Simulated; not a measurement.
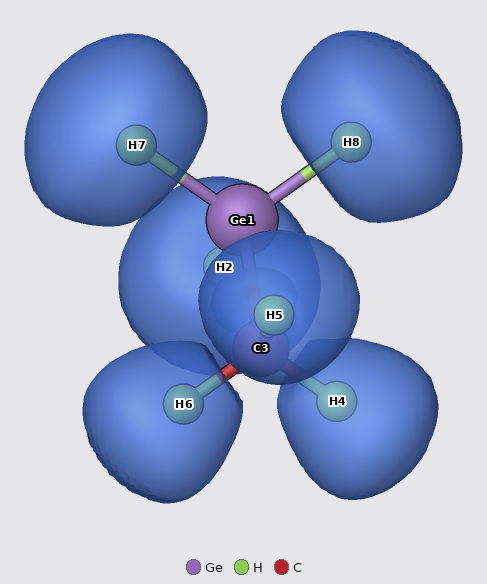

The picture shows: CH₆Ge. Isosurface of the ELF at 0.8 (blue), seen at an oblique angle. Core shells and regions of very low density are left out.

All numbers below come from RKS PBE-D4/def2-SVP.

```xyz
8

Ge    0.1760   -0.0282    0.3601
H    -0.2652   -0.3015    1.8235
C     2.1393    0.0320    0.2378
H     2.5728   -0.9342    0.5603
H     2.4536    0.2310   -0.8048
H     2.5390    0.8341    0.8876
H    -0.4367    1.3235   -0.0962
H    -0.3886   -1.1566   -0.5447
```

Q: Describe the localisation domains.

A: The ELF exceeds this value in six regions around hydrogen nuclei and one lobe of the valence shell of C pointing towards Ge (polar bonds).

Values along some short contacts:
C–Ge (1.97 Å): the ELF peaks at about 0.90 in the valence shell of C, 0.7 Å from its nucleus, and is about 0.65 at the midpoint. C–H (1.11 Å): the ELF climbs to about 1 towards the hydrogen, as it does in any bond to H: an ordinary covalent bond to hydrogen.

Cost: the PBE-D4/def2-SVP relaxation behind this (8 atoms in its input) took 5.5 s on 2 threads of Arm Neoverse V1, with a peak memory of 0.14 GiB. The host was shared with other jobs. The program was a development build.
